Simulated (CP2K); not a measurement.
# AlCl (aluminium monochloride): HF/3-21G

Aim: the energy change on altering one bond length of AlCl (aluminium monochloride) at HF/3-21G, from 2 runs. 

The results are computed with CP2K 2026.2.

## Step 1: The structure to begin with

The species is AlCl (2 atoms), meant as a singlet with charge 0. As SMILES, `[Al][Cl]`. The bond length is the measured one.

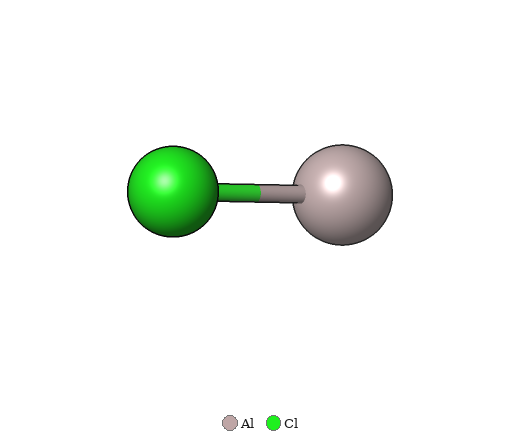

The structure, seen from a chosen angle (aluminium light grey, chlorine green).

## Step 2: The energy at HF/3-21G

run.inp

```
&GLOBAL
   PROJECT_NAME run
   RUN_TYPE ENERGY
   PRINT_LEVEL MEDIUM
&END

&FORCE_EVAL
   METHOD QS
   &DFT
      BASIS_SET_FILE_NAME ./3_21g.basis
      POTENTIAL_FILE_NAME POTENTIAL
      ! Quickstep
      &QS
         METHOD GAPW
         EPS_DEFAULT 1.0E-10
      &END
      ! real-space grids
      &MGRID
         CUTOFF 280
         REL_CUTOFF 50
         NGRIDS 4
      &END
      ! isolated system
      &POISSON
         PERIODIC NONE
         POISSON_SOLVER MULTIPOLE
      &END
      &SCF
         SCF_GUESS ATOMIC
         EPS_SCF 1.0E-07
         MAX_SCF 80
         ADDED_MOS 3
         &DIAGONALIZATION
            ALGORITHM STANDARD
         &END
         &MIXING
            METHOD DIRECT_P_MIXING
            ALPHA 0.4
         &END
      &END
      ! functional
      &XC
         &XC_FUNCTIONAL NONE
         &END
         ! exact exchange
         &HF
            FRACTION 1
            &SCREENING
               EPS_SCHWARZ 1.0E-10
            &END
            &MEMORY
               MAX_MEMORY 1050
            &END
         &END
      &END
      &PRINT
         &MOMENTS
            PERIODIC F
            REFERENCE COM
            MAX_MOMENT 1
         &END
         &MO ON
            ENERGIES T
            OCCUPATION_NUMBERS T
            NDIGITS 6
            &EACH
               QS_SCF 0
            &END
            ADD_LAST NUMERIC
         &END
         &LOWDIN ON
         &END
         &HIRSHFELD OFF
         &END
      &END
   &END
   ! atoms, cell and kinds
   &SUBSYS
      ! box in angstrom
      &CELL
         ABC 7 7 9.1
         PERIODIC NONE
      &END
      &COORD
         UNIT bohr
         Al     0.0000000     0.0000000     0.0000000
         Cl     0.0000000     0.0000000     4.0253302
      &END
      &TOPOLOGY
         &CENTER_COORDINATES
         &END
      &END
      &KIND Al
         BASIS_SET 3-21G
         POTENTIAL ALL
         LEBEDEV_GRID 194
         RADIAL_GRID 100
      &END
      &KIND Cl
         BASIS_SET 3-21G
         POTENTIAL ALL
         LEBEDEV_GRID 194
         RADIAL_GRID 100
      &END
   &END
&END
```

The run is started by

```
$ OMP_NUM_THREADS=1 cp2k.psmp -i run.inp -o run.out
```

The log of the run:

```text
CP2K| version string:                                       CP2K version 2026.2
[...]
 GLOBAL| Method name                                                        CP2K
[...]
 GLOBAL| Run type                                                         ENERGY
[...]
 DFT| Spin restricted Kohn-Sham (RKS) calculation                            RKS
 DFT| Multiplicity                                                             1
[...]
 DFT| Charge                                                                   0
[...]
 QS| Method:                                                                GAPW
[...]
 QS| Density cutoff [a.u.]:                                                140.0
[...]
 QS| Relative density cutoff [a.u.]:                                        25.0
[...]
                             - Atoms:                                          2
[...]
                             - Spherical basis functions:                     26
[...]
 Number of electrons:                                                         30
[...]
     1 P_Mix/Diag. 0.40E+00    0.5     0.31103302      -697.9304896135 -6.98E+02
[...]
    14 DIIS/Diag.  0.48E-07    0.1     0.00000003      -697.9527052710 -1.14E-12
  *** SCF run converged in    14 steps ***
[...]
  Overlap energy of the core charge distribution:               0.00000000207827
  Self energy of the core charge distribution:               -304.78469264067684
  Core Hamiltonian energy:                                   -395.05801466063110
  Hartree energy:                                              48.54195191972730
  Exchange-correlation energy:                                  0.00000000000000
  Hartree-Fock Exchange energy:                               -45.68366431948816
[...]
                     Mulliken Population Analysis
 #  Atom  Element  Kind  Atomic population                           Net charge
       1     Al       1         12.435940                              0.564060
       2     Cl       2         17.564060                             -0.564060
 # Total charge                             30.000000                  0.000000
[...]
  Dipole moment [Debye]
    X=  0.5478404E-09 Y=  0.5478364E-09 Z= -0.2603425E+01  Total=      2.6034248
 ENERGY| Total FORCE_EVAL ( QS ) energy [hartree]           -697.952705271003651
[...]
```

It took 3.6 s on 1 thread of Intel Xeon Platinum 8375C at 2.90GHz (Ice Lake), shared host; peak memory 0.35 GiB.

## Step 3: The distorted shape, same level

qs.inp

```
&GLOBAL
  PROJECT_NAME qs
  RUN_TYPE ENERGY
  PRINT_LEVEL MEDIUM
&END GLOBAL

&FORCE_EVAL
  METHOD QS
  &DFT
    BASIS_SET_FILE_NAME ./3_21g.basis
    POTENTIAL_FILE_NAME POTENTIAL
    CHARGE 0
    MULTIPLICITY 1
    ! Quickstep
    &QS
      METHOD GAPW
      EPS_DEFAULT 1.0E-10
    &END QS
    ! plane-wave cutoff in Ry
    &MGRID
      CUTOFF 280
      REL_CUTOFF 50
      NGRIDS 4
    &END MGRID
    ! cluster boundary conditions
    &POISSON
      PERIODIC NONE
      POISSON_SOLVER MULTIPOLE
    &END POISSON
    ! SCF settings
    &SCF
      SCF_GUESS ATOMIC
      EPS_SCF 1.0E-06
      MAX_SCF 40
      &OT ON
        MINIMIZER DIIS
        PRECONDITIONER FULL_ALL
      &END OT
      &OUTER_SCF
        EPS_SCF 1.0E-06
        MAX_SCF 8
      &END OUTER_SCF
    &END SCF
    &XC
      &XC_FUNCTIONAL NONE
      &END XC_FUNCTIONAL
      ! exact exchange
      &HF
        FRACTION 1
        &SCREENING
          EPS_SCHWARZ 1.0E-10
          SCREEN_ON_INITIAL_P F
        &END SCREENING
        &INTERACTION_POTENTIAL
          POTENTIAL_TYPE COULOMB
        &END INTERACTION_POTENTIAL
        &MEMORY
          MAX_MEMORY 1050
        &END MEMORY
      &END HF
    &END XC
    &PRINT
      &MOMENTS
        PERIODIC F
        REFERENCE COM
        MAX_MOMENT 1
      &END MOMENTS
      &MO_CUBES
        NLUMO 1
        NHOMO -1
        WRITE_CUBE F
      &END MO_CUBES
      &LOWDIN ON
      &END LOWDIN
      &HIRSHFELD OFF
      &END HIRSHFELD
    &END PRINT
  &END DFT
  &SUBSYS
    ! vacuum box
    &CELL
      ABC [angstrom] 7 7 10.2
      PERIODIC NONE
    &END CELL
    &COORD
      Al     3.500000     3.500000     3.502400
      Cl     3.500000     3.500000     6.697600
    &END COORD
    &KIND Al
      BASIS_SET 3-21G
      POTENTIAL ALL
      LEBEDEV_GRID 194
      RADIAL_GRID 100
    &END KIND
    &KIND Cl
      BASIS_SET 3-21G
      POTENTIAL ALL
      LEBEDEV_GRID 194
      RADIAL_GRID 100
    &END KIND
  &END SUBSYS
&END FORCE_EVAL
```

The run is started by

```
$ OMP_NUM_THREADS=1 cp2k.psmp qs.inp > qs.out
```

The log of the run:

```text
CP2K| version string:                                       CP2K version 2026.2
[...]
 GLOBAL| Method name                                                        CP2K
[...]
 GLOBAL| Run type                                                         ENERGY
[...]
 DFT| Spin restricted Kohn-Sham (RKS) calculation                            RKS
 DFT| Multiplicity                                                             1
[...]
 DFT| Charge                                                                   0
[...]
 QS| Method:                                                                GAPW
[...]
 QS| Density cutoff [a.u.]:                                                140.0
[...]
 QS| Relative density cutoff [a.u.]:                                        25.0
[...]
                             - Atoms:                                          2
[...]
                             - Spherical basis functions:                     26
[...]
 Number of electrons:                                                         30
[...]
     1 OT DIIS     0.15E+00    0.5     1.58562777      -637.4509795620 -6.37E+02
[...]
     8 OT DIIS     0.15E+00    0.2     0.00000099      -697.9007218889 -9.58E-10
  *** SCF run converged in     8 steps ***
[...]
  Overlap energy of the core charge distribution:               0.00000000000000
  Self energy of the core charge distribution:               -304.78469264067684
  Core Hamiltonian energy:                                   -395.22716561826070
  Hartree energy:                                              48.80736850661303
  Exchange-correlation energy:                                  0.00000000000000
  Hartree-Fock Exchange energy:                               -45.61576541878453
[...]
                     Mulliken Population Analysis
 #  Atom  Element  Kind  Atomic population                           Net charge
       1     Al       1         12.264602                              0.735398
       2     Cl       2         17.735398                             -0.735398
 # Total charge                             30.000000                 -0.000000
[...]
  Dipole moment [Debye]
    X= -0.3811749E-05 Y=  0.4820944E-05 Z= -0.1005256E+02  Total=     10.0525589
[...]
 HOMO - LUMO gap [eV] :    8.360951
 ENERGY| Total FORCE_EVAL ( QS ) energy [hartree]           -697.900721888911903
[...]
```

Run time: 9 s. Hardware: 1 thread of Intel Xeon Platinum 8375C at 2.90GHz (Ice Lake), shared host; peak memory 0.37 GiB.

## Step 4: What came out

Level: HF/3-21G.

| quantity | value |
| --- | --- |
| first shape: total energy | -697.95271 Eh |
| first shape: dipole moment | 2.60 D |
| first shape: HOMO energy | -9.00 eV |
| first shape: LUMO energy | 0.90 eV |
| first shape: HOMO–LUMO gap | 9.91 eV |
| distorted shape: total energy | -697.90072 Eh |
| distorted shape: dipole moment | 10.05 D |
| distorted shape: HOMO energy | -8.92 eV |
| distorted shape: LUMO energy | -0.56 eV |
| distorted shape: HOMO–LUMO gap | 8.36 eV |
| energy change with the Al1–Cl2 bond stretched from 2.130 to 3.195 Å | 1.415 eV |

With the Al1–Cl2 bond stretched from 2.130 to 3.195 Å the energy rises by 1.41 eV (136 kJ/mol). The first shape isn't relaxed at this level, so the change isn't measured from a minimum.
